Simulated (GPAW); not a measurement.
# Geometry or basis: what sets the conductance of ethane-1,2-diamine between two Au chains, part 2 of 3

How well does ethane-1,2-diamine between two Au chains conduct once its atoms have relaxed, and how much do cheaper levels lose?

GPAW 26.7.0; GPAW LCAO, PAW setups; relaxation of the junction within the symmetry of its start, lead ends held (the session's first sound run).

So far, transmission at the Fermi level (one spin): step 3 (GPAW, dzp) 0.00906.

## 4. GPAW, szp: basis = "szp(dzp)"

Level of this step: GPAW LCAO, PAW setups; Landauer transmission from Green's functions with principal layers (ASE), zero bias (GPAW).

One radial function a shell plus polarisation makes the matrices smaller; the question is what that costs.

Input file run.py:

```python
import json
import numpy as np
from ase import Atoms
from ase.transport.calculators import TransportCalculator
from gpaw import GPAW, FermiDirac
from gpaw.lcao.tools import get_lcao_hamiltonian
from scipy.linalg import eigh

# The junction with lead layers at both ends, along the third cell vector
device = Atoms(
    ['Au', 'Au', 'Au', 'Au', 'Au', 'Au', 'N', 'H', 'H', 'H', 'H', 'C', 'C', 'H', 'H', 'H', 'H', 'N', 'Au', 'Au', 'Au', 'Au', 'Au', 'Au'],
    positions=[
        [4.52998, 4.50000, 1.30000],
        [4.52998, 4.50000, 3.90000],
        [4.52998, 4.50000, 6.50000],
        [4.52998, 4.50000, 9.10000],
        [4.52998, 4.50000, 11.70000],
        [3.78083, 4.50000, 14.15960],
        [3.43257, 4.50000, 16.37295],
        [2.84758, 5.32807, 16.59690],
        [2.84759, 3.67192, 16.59691],
        [5.25803, 5.39662, 16.91232],
        [5.25804, 3.60339, 16.91233],
        [4.66292, 4.50001, 17.20618],
        [4.39705, 4.50002, 18.72315],
        [3.80196, 5.39664, 19.01700],
        [3.80193, 3.60341, 19.01701],
        [6.21238, 3.67193, 19.33242],
        [6.21239, 5.32808, 19.33244],
        [5.62741, 4.50001, 19.55638],
        [5.27913, 4.50000, 21.76973],
        [4.52998, 4.50000, 24.22933],
        [4.52998, 4.50000, 26.82933],
        [4.52998, 4.50000, 29.42933],
        [4.52998, 4.50000, 32.02933],
        [4.52998, 4.50000, 34.62933]],
    cell=[[9.05997, 0.0, 0.0], [0.0, 9.0, 0.0], [0.0, 0.0, 35.92933]],
    pbc=True)

# One principal layer of the lead: the first 3 atoms of the device
lead = Atoms(
    ['Au', 'Au', 'Au'],
    positions=[
        [4.52998, 4.50000, 1.30000],
        [4.52998, 4.50000, 3.90000],
        [4.52998, 4.50000, 6.50000]],
    cell=[[9.05997, 0.0, 0.0], [0.0, 9.0, 0.0], [0.0, 0.0, 7.8]],
    pbc=True)

settings = dict(mode='lcao', basis='szp(dzp)', xc='PBE', h=0.18,
                occupations=FermiDirac(0.1), maxiter=250,
                mixer=dict(beta=0.1, nmaxold=8, weight=100.0),
                convergence=dict(density=0.0001))
energies = np.arange(-2, 2 + 1e-9, 0.025)
eta = 0.0001
n1, n2 = 1, 1
# k and -k transmit alike, so half of the mesh across the current serves
mesh = [(i, j) for i in range(n1) for j in range(n2) if (i, j) <= (-i % n1, -j % n2)]
weights = np.array([1 if (i, j) == (-i % n1, -j % n2) else 2 for i, j in mesh]) / (n1 * n2)


def ground_state(atoms, size, txt):
    atoms.calc = GPAW(kpts={'size': size, 'gamma': True}, symmetry={'tolerance': 1e-3}, txt=txt, **settings)
    atoms.get_potential_energy()
    return atoms.calc.get_fermi_level()


def blocks(atoms, fermi, points, nz, cells):
    """H - E_F S and S between cell 0 and the cells above it, at each point across the current."""
    kz = np.arange(nz) / nz
    calc = atoms.calc.fixed_density(kpts=[(*k, z) for k in points for z in kz], symmetry='off', txt=None)
    H, S = get_lcao_hamiltonian(calc)
    H = (H - fermi * S).reshape(len(H), len(points), nz, *S.shape[1:])
    S = S.reshape(H.shape[1:])
    phases = [np.exp(-2j * np.pi * kz * R) / nz for R in cells]
    return [(np.einsum('skzij,z->ksij', H, p), np.einsum('kzij,z->kij', S, p)) for p in phases]


def pair(a, b):
    return np.block([[a, b], [b.T.conj(), a]])


def count_channels(h, s, cells, nk=240):
    """Half the number of times that the lead's bands cross each energy, unfolded to its shortest repeat."""
    b = len(h) // cells
    bands = []
    for k in (np.arange(nk + 1) + 0.5) / nk:
        hk, sk = h[:b, :b].copy(), s[:b, :b].copy()
        for R in range(1, cells):
            phase, block = np.exp(2j * np.pi * k * R), slice(R * b, (R + 1) * b)
            hk += h[:b, block] * phase + (h[:b, block] * phase).T.conj()
            sk += s[:b, block] * phase + (s[:b, block] * phase).T.conj()
        w, u = eigh(sk)
        x = u[:, w > 1e-5] / w[w > 1e-5]**0.5  # drop near-dependent combinations
        bands.append(np.r_[eigh(x.T.conj() @ hk @ x, eigvals_only=True), [1e9] * (w <= 1e-5).sum()])
    below = np.array(bands)[:, :, None] < energies
    return (below[1:] != below[:-1]).sum((0, 1)) / 2


fermi_lead = ground_state(lead, (1, 1, 15), 'lead.txt')
fermi_device = ground_state(device, (1, 1, 2), 'device.txt')
T, channels, eigen, tail, misfit, shifts = [], [], [], 0.0, 0.0, []
for first in range(0, len(mesh), 192):
    points = [(i / n1, j / n2) for i, j in mesh[first:first + 192]]
    (H0k, S0k), (H1k, S1k), (H2k, _) = blocks(lead, fermi_lead, points, 5, range(3))
    [(Hk, Sk)] = blocks(device, fermi_device, points, 2, [0])
    tail = max(tail, abs(H2k).max())
    for H0, S0, H1, S1, H, S in zip(H0k, S0k, H1k, S1k, Hk, Sk):
        n = len(S0)
        # Shift the lead onto the potential of the device's first layer
        shift = ((H[:, 0, 0] - H0[:, 0, 0]) / S0[0, 0]).real.mean()
        shifts.append(shift)
        misfit = max(misfit, abs(H[:, :n, :n] - H0 - shift * S0).max())
        Tk, Ck, Ek = [], [], []
        for s in range(len(H)):
            t = s % len(H0)  # a lead without moments serves both spins
            h1, s1 = pair(H0[t] + shift * S0, H1[t] + shift * S1), pair(S0, S1)
            leads = dict(h1=h1, s1=s1, energies=energies, eta=eta, eta1=eta, eta2=eta)
            calc = TransportCalculator(h=H[s], s=S, eigenchannels=3, **leads)
            Tk.append(calc.get_transmission())
            Ek.append(np.sort(calc.eigenchannels_ne, axis=0)[::-1])
            Ck.append(count_channels(h1, s1, 6))
        T.append(Tk)
        channels.append(Ck)
        eigen.append(Ek)
T, channels = np.array(T), np.array(channels)
mean, open_channels = np.einsum('kse,k->se', T, weights), np.einsum('kse,k->se', channels, weights)

print(f'basis functions: device {len(S)}, principal layer {n}')
print(f'Fermi level: lead {fermi_lead:.4f} eV, device {fermi_device:.4f} eV; lead shifted by {np.mean(shifts):.4f} eV')
print(f'largest coupling past the next layer {tail:.2e} eV, largest misfit of the first layer {misfit:.3f} eV')
print('  E-E_F (eV)   ' + 'T (one spin)  channels')
for e, t, c in zip(energies, mean.T, open_channels.T):
    print(f'{e:10.3f}  ', *[f'{x:11.4e}' for x in t], *[f'{x:9.4f}' for x in c])

kT = 8.617333e-5 * 300
fine = np.linspace(energies[0], energies[-1], 4001)
both = np.exp(np.interp(fine, energies, np.log(np.maximum(mean.sum(0) * 2 / len(mean), 1e-30))))
fermi = lambda mu: 1 / (1 + np.exp(np.clip((fine - mu) / kT, -200, 200)))
slope = fermi(0) * (1 - fermi(0)) / kT
G = np.trapezoid(both * slope, fine) / 2
seebeck = -np.trapezoid(both * slope * fine, fine) / (2 * G * 300) * 1e6
print(f'conductance at 300 K: {G:.5g} G0 a cell; thermopower {seebeck:.4g} uV/K')
bias = [0.1, 0.2, 0.5, 1.0, 1.5, 2.0]
current = [38.74 * np.trapezoid(both * (fermi(V / 2) - fermi(-V / 2)), fine) for V in bias]
for V, I in zip(bias, current):
    print(f'current from the zero-bias T(E) at {V} V: {I:.5g} uA')
zero = abs(energies).argmin()
json.dump(dict(energies=energies.tolist(), T=mean.tolist(), channels=open_channels.tolist(), G=G, seebeck=seebeck,
               bias=bias, current=current, tail=tail, misfit=misfit, shift=np.mean(shifts), n_device=len(S), n_lead=n,
               fermi=[fermi_lead, fermi_device], energy=device.get_potential_energy(),
               moments=device.get_magnetic_moments().tolist(), mesh=mesh, weights=weights.tolist(),
               T_k=T[:, :, zero].tolist(), eigen=np.array(eigen[0]).tolist()), open('result.json', 'w'))
```

Command:

```sh
> OMP_NUM_THREADS=1 OPENBLAS_NUM_THREADS=1 python run.py
```

The program printed:

```text
basis functions: device 176, principal layer 27
Fermi level: lead -4.4924 eV, device -3.6509 eV; lead shifted by -0.0085 eV
largest coupling past the next layer 2.47e-07 eV, largest misfit of the first layer 0.041 eV
  E-E_F (eV)   T (one spin)  [channel counts left out]
    -2.000    5.8806e-02
    -1.975    5.8894e-02
    -1.950    5.9002e-02
    -1.925    5.9150e-02
    -1.900    5.9360e-02
    -1.875    5.9659e-02
    -1.850    6.0080e-02
    -1.825    6.0664e-02
    -1.800    6.1458e-02
    -1.775    6.2521e-02
    -1.750    6.3930e-02
    -1.725    6.5787e-02
    -1.700    6.8255e-02
    -1.675    7.1697e-02
    -1.650    7.7603e-02
    -1.625    1.0265e-01
[...]
1.825    4.1330e-02
     1.850    4.2324e-02
     1.875    4.3355e-02
     1.900    4.4427e-02
     1.925    4.5542e-02
     1.950    4.6700e-02
     1.975    4.7906e-02
     2.000    4.9160e-02
conductance at 300 K: 0.0091697 G0 a cell; thermopower -23 uV/K
current from the zero-bias T(E) at 0.1 V: 0.070475 uA
current from the zero-bias T(E) at 0.2 V: 0.13874 uA
current from the zero-bias T(E) at 0.5 V: 0.35592 uA
current from the zero-bias T(E) at 1.0 V: 0.80076 uA
current from the zero-bias T(E) at 1.5 V: 1.3179 uA
current from the zero-bias T(E) at 2.0 V: 1.9928 uA
```

The job ended after 60 s (1 thread of Arm Neoverse V1, shared host; peak memory 1.6 GiB).

Numbers from this step:

```
conductance                                    : 0.009170 G₀
largest coupling past the next principal layer : 2.47e-7 eV
largest misfit of the first principal layer    : 0.04069 eV
shift that aligns the lead                     : -0.008458 eV
basis functions of the junction                : 176
basis functions of a principal layer           : 27
transmission at the Fermi level (one spin)     : 0.009415
```

One spin. Transmission, zone mean against energy, zero at the Fermi level:

```tsv
energy (eV)	transmission, zone mean
-2.0000	0.0588
-1.7500	0.0639
-1.6000	0.215
-1.5000	0.0280
-1.2500	0.0372
-1.0000	0.0166
-0.7500	0.00732
-0.5000	0.00866
-0.2500	0.00669
0.0000	0.00941
0.2500	0.0135
0.5000	0.0163
0.7500	0.0191
1.0000	0.0221
1.2500	0.0260
1.5000	0.0312
1.7500	0.0386
2.0000	0.0492
```

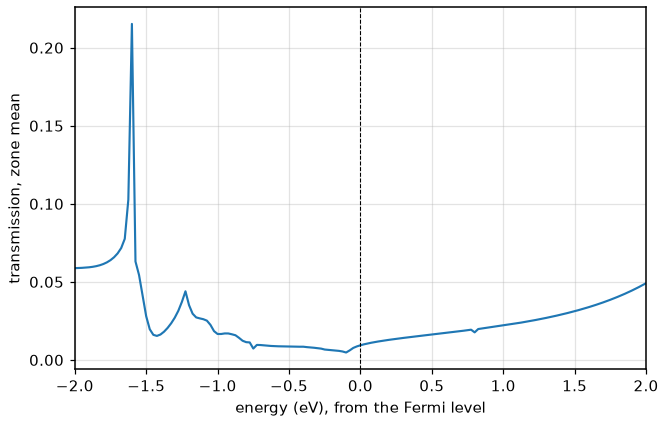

Transmission, zone mean against energy.

Not self-consistent under bias; the bias window is split evenly. Table of current through one cell, from the zero-bias transmission by bias:

```tsv
bias (V)	current through one cell, from the zero-bias transmission (μA)
0.100	0.0705
0.200	0.139
0.500	0.356
1.000	0.801
1.500	1.32
2.000	1.99
```

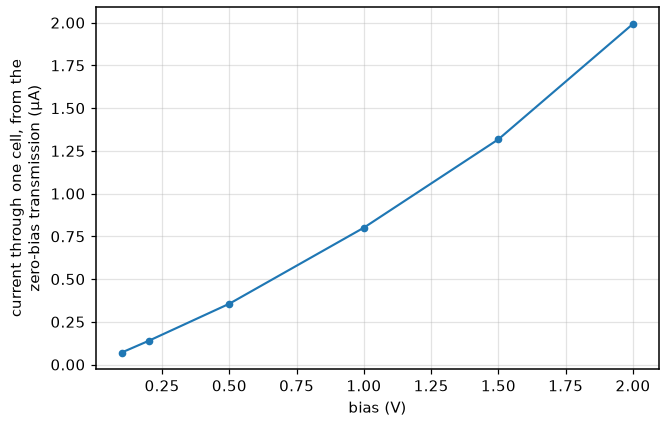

Current through one cell, from the zero-bias transmission, plotted against bias.

Transmission of the three most open eigenchannels against energy, zero at the Fermi level:

```tsv
energy (eV)	channel 1	channel 2	channel 3
-2.000	0.0585	2.7e-4	1.2e-6
-1.500	0.0278	1.5e-4	4.4e-5
-1.000	0.0158	5.9e-4	2.1e-4
-0.500	0.00849	1.2e-4	4.9e-5
0.000	0.00941	0	0
0.500	0.0163	0	0
1.000	0.0221	0	0
1.500	0.0312	0	0
2.000	0.0492	0	0
```

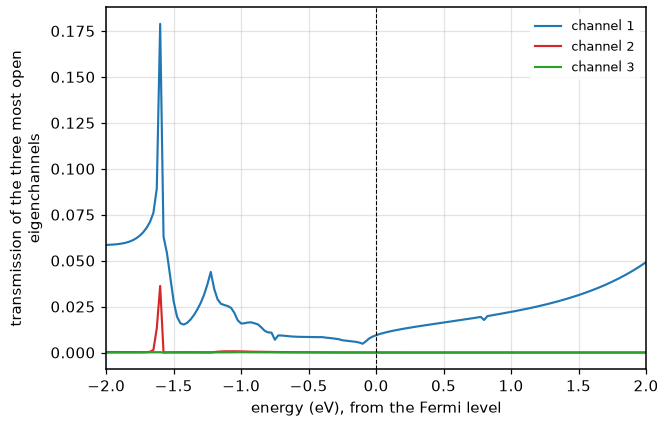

Transmission of the three most open eigenchannels against energy.

The conductance, 0.00917 G₀, lies 2.7 % above that of the dzp run.

## 5. Minimal basis

The minimal basis is the cheapest rung: no second zeta and no polarisation.

Edit run.py of step 4 so:

```diff
@@ -49,3 +49,3 @@
 
-settings = dict(mode='lcao', basis='szp(dzp)', xc='PBE', h=0.18,
+settings = dict(mode='lcao', basis='sz(dzp)', xc='PBE', h=0.18,
                 occupations=FermiDirac(0.1), maxiter=250,
```

The program printed:

```text
basis functions: device 96, principal layer 18
Fermi level: lead -4.4340 eV, device -3.5257 eV; lead shifted by -0.0039 eV
largest coupling past the next layer 2.47e-07 eV, largest misfit of the first layer 0.033 eV
  E-E_F (eV)   T (one spin)  [channel counts left out]
    -2.000    5.1999e-02
    -1.975    5.2715e-02
    -1.950    5.3528e-02
[...]
1.975    5.3358e-02
     2.000    5.5084e-02
conductance at 300 K: 0.0068679 G0 a cell; thermopower -23.96 uV/K
current from the zero-bias T(E) at 0.1 V: 0.052855 uA
current from the zero-bias T(E) at 0.2 V: 0.10448 uA
current from the zero-bias T(E) at 0.5 V: 0.27191 uA
current from the zero-bias T(E) at 1.0 V: 0.62272 uA
current from the zero-bias T(E) at 1.5 V: 1.0425 uA
current from the zero-bias T(E) at 2.0 V: 1.6274 uA
```

Elapsed: 46 s, on 1 thread; peak memory 1.6 GiB.

Numbers from this step:

- conductance: 0.006868 G₀
- largest misfit of the first principal layer: 0.03337 eV
- shift that aligns the lead: -0.003919 eV
- basis functions of the junction: 96
- basis functions of a principal layer: 18
- transmission at the Fermi level (one spin): 0.007032

The conductance, 0.00687 G₀, lies 23 % below that of the dzp run.

## 6. LDA in the dzp basis: xc = "LDA"

Back in the dzp basis, the functional changes from PBE to LDA, to set the spread between functionals beside that between bases.

Edit run.py of step 5 so:

```diff
@@ -49,3 +49,3 @@
 
-settings = dict(mode='lcao', basis='sz(dzp)', xc='PBE', h=0.18,
+settings = dict(mode='lcao', basis='dzp', xc='LDA', h=0.18,
                 occupations=FermiDirac(0.1), maxiter=250,
```

The program printed:

```text
basis functions: device 272, principal layer 45
Fermi level: lead -5.0178 eV, device -4.1846 eV; lead shifted by -0.0085 eV
largest coupling past the next layer 2.28e-07 eV, largest misfit of the first layer 0.039 eV
  E-E_F (eV)   T (one spin)  [channel counts left out]
    -2.000    1.1289e-01
    -1.975    1.1471e-01
    -1.950    1.1729e-01
[...]
1.975    3.0226e-02
     2.000    3.1011e-02
conductance at 300 K: 0.0086185 G0 a cell; thermopower -15.11 uV/K
current from the zero-bias T(E) at 0.1 V: 0.066251 uA
current from the zero-bias T(E) at 0.2 V: 0.13002 uA
current from the zero-bias T(E) at 0.5 V: 0.32619 uA
current from the zero-bias T(E) at 1.0 V: 0.71789 uA
current from the zero-bias T(E) at 1.5 V: 1.1833 uA
current from the zero-bias T(E) at 2.0 V: 1.745 uA
```

Run time: 57 s. Hardware: 1 thread; peak memory 1.7 GiB.

This step gave:

```
conductance                                    : 0.008618 G₀
largest coupling past the next principal layer : 2.28e-7 eV
largest misfit of the first principal layer    : 0.03928 eV
shift that aligns the lead                     : -0.008481 eV
basis functions of the junction                : 272
basis functions of a principal layer           : 45
transmission at the Fermi level (one spin)     : 0.008809
```

One spin. The transmission, zone mean by energy, zero at the Fermi level:

```tsv
energy (eV)	transmission, zone mean
-2.0000	0.113
-1.8500	0.449
-1.7500	0.118
-1.5000	0.00844
-1.2500	0.0367
-1.0000	0.0172
-0.7500	0.0127
-0.5000	0.00995
-0.2500	0.00727
0.0000	0.00881
0.2500	0.0108
0.5000	0.0121
0.7500	0.0136
1.0000	0.0151
1.2500	0.0172
1.5000	0.0202
1.7500	0.0245
2.0000	0.0310
```

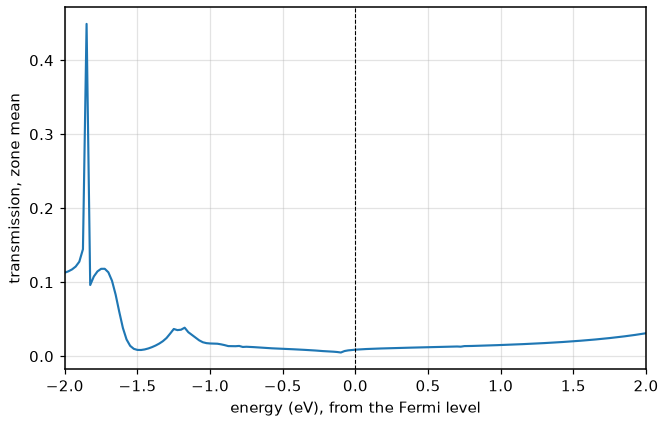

Transmission, zone mean against energy.

The conductance, 0.00862 G₀, lies 3.5 % below that of the dzp run.

## 7. The structure as built: geometry = "as built"

The dzp basis with PBE on the structure as first built shows what the relaxation was worth.

Edit run.py of step 6 so:

```diff
@@ -17,16 +17,16 @@
         [4.52998, 4.50000, 11.70000],
-        [3.78083, 4.50000, 14.15960],
-        [3.43257, 4.50000, 16.37295],
-        [2.84758, 5.32807, 16.59690],
-        [2.84759, 3.67192, 16.59691],
-        [5.25803, 5.39662, 16.91232],
-        [5.25804, 3.60339, 16.91233],
-        [4.66292, 4.50001, 17.20618],
-        [4.39705, 4.50002, 18.72315],
-        [3.80196, 5.39664, 19.01700],
-        [3.80193, 3.60341, 19.01701],
-        [6.21238, 3.67193, 19.33242],
-        [6.21239, 5.32808, 19.33244],
-        [5.62741, 4.50001, 19.55638],
-        [5.27913, 4.50000, 21.76973],
+        [4.52998, 4.50000, 14.30000],
+        [3.85714, 4.50000, 16.19404],
+        [3.25000, 5.31360, 16.29214],
+        [3.25001, 3.68639, 16.29215],
+        [5.49148, 5.38160, 17.14772],
+        [5.49149, 3.61841, 17.14773],
+        [4.85119, 4.50001, 17.26503],
+        [4.20878, 4.50002, 18.66430],
+        [3.56851, 5.38162, 18.78160],
+        [3.56848, 3.61843, 18.78161],
+        [5.80996, 3.68640, 19.63718],
+        [5.80997, 5.31361, 19.63720],
+        [5.20284, 4.50001, 19.73529],
+        [4.52998, 4.50000, 21.62933],
         [4.52998, 4.50000, 24.22933],
@@ -49,3 +49,3 @@
 
-settings = dict(mode='lcao', basis='dzp', xc='LDA', h=0.18,
+settings = dict(mode='lcao', basis='dzp', xc='PBE', h=0.18,
                 occupations=FermiDirac(0.1), maxiter=250,
```

The program printed:

```text
basis functions: device 272, principal layer 45
Fermi level: lead -4.6539 eV, device -3.7162 eV; lead shifted by -0.0093 eV
largest coupling past the next layer 2.46e-07 eV, largest misfit of the first layer 0.043 eV
  E-E_F (eV)   T (one spin)  [channel counts left out]
    -2.000    2.3484e-02
    -1.975    2.3705e-02
    -1.950    2.4156e-02
[...]
1.975    2.3535e-02
     2.000    2.4050e-02
conductance at 300 K: 0.03946 G0 a cell; thermopower 13.62 uV/K
current from the zero-bias T(E) at 0.1 V: 0.30729 uA
current from the zero-bias T(E) at 0.2 V: 0.62375 uA
current from the zero-bias T(E) at 0.5 V: 1.5783 uA
current from the zero-bias T(E) at 1.0 V: 2.9231 uA
current from the zero-bias T(E) at 1.5 V: 4.1449 uA
current from the zero-bias T(E) at 2.0 V: 5.362 uA
```

The job ended after 66 s (1 thread; peak memory 1.7 GiB).

This step gave:

```
conductance                                    : 0.03946 G₀
largest coupling past the next principal layer : 2.46e-7 eV
largest misfit of the first principal layer    : 0.04280 eV
shift that aligns the lead                     : -0.009324 eV
transmission at the Fermi level (one spin)     : 0.03897
```

One spin. Transmission, zone mean against energy, zero at the Fermi level:

```tsv
energy (eV)	transmission, zone mean
-2.000	0.0235
-1.800	0.0282
-1.600	0.0329
-1.400	0.0377
-1.200	0.0509
-1.175	0.0578
-1.000	0.0417
-0.925	0.0458
-0.800	0.0442
-0.600	0.0409
-0.400	0.0432
-0.200	0.0516
-0.125	0.0578
0.000	0.0390
0.200	0.0299
0.400	0.0247
0.600	0.0215
0.800	0.0192
1.000	0.0184
1.200	0.0179
1.400	0.0180
1.600	0.0189
1.800	0.0208
2.000	0.0241
```

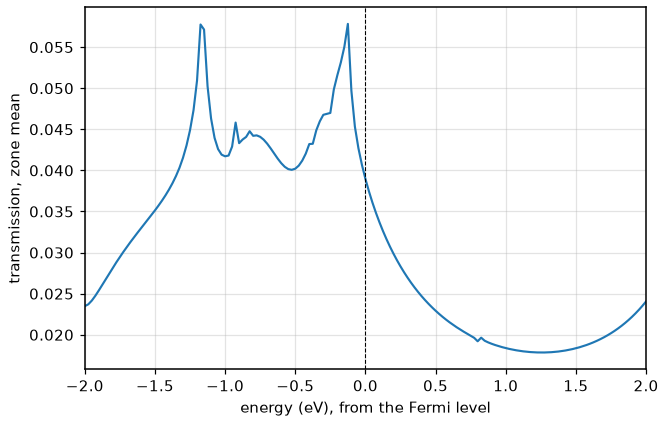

Transmission, zone mean against energy.

The conductance, 0.0395 G₀, lies 342 % above that of the dzp run.

## 8. Cost and result by level

Times are for 1 thread of Arm Neoverse V1, shared host. The runs compared:

```tsv
no.	run	conductance (G₀)	time	memory (GiB)
1	dzp	0.008927	67 s	1.7
2	szp	0.009170	60 s	1.6
3	sz	0.006868	46 s	1.6
4	dzp LDA	0.008618	57 s	1.7
5	asbuilt	0.03946	66 s	1.7
```

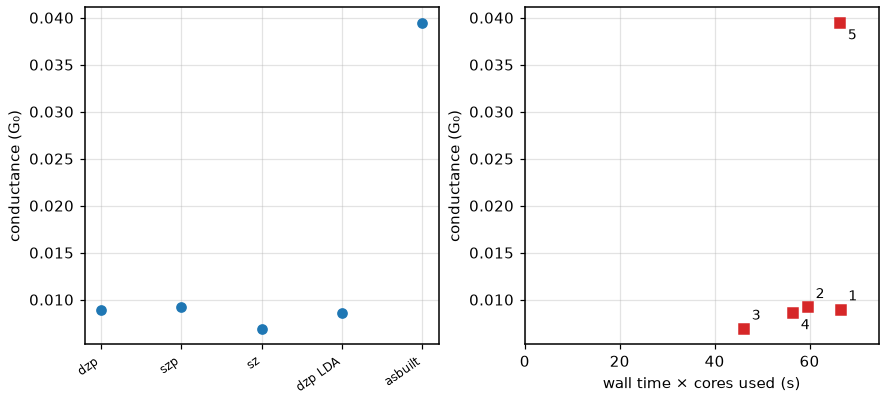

The series as plots; the last panel sets the first result against cost, with the runs numbered as in the table.

(Continued in part 3 of 3.)

[Logs are printed without paths, hosts, clocks, repeated set-up lines and the standing remarks that a program may print on its own settings, such as how far it seeks lower states.]

[Hosts, paths, dates, database ids (printed as entryN), source tags and the programs' standing remarks are cut or masked in the printed files.]
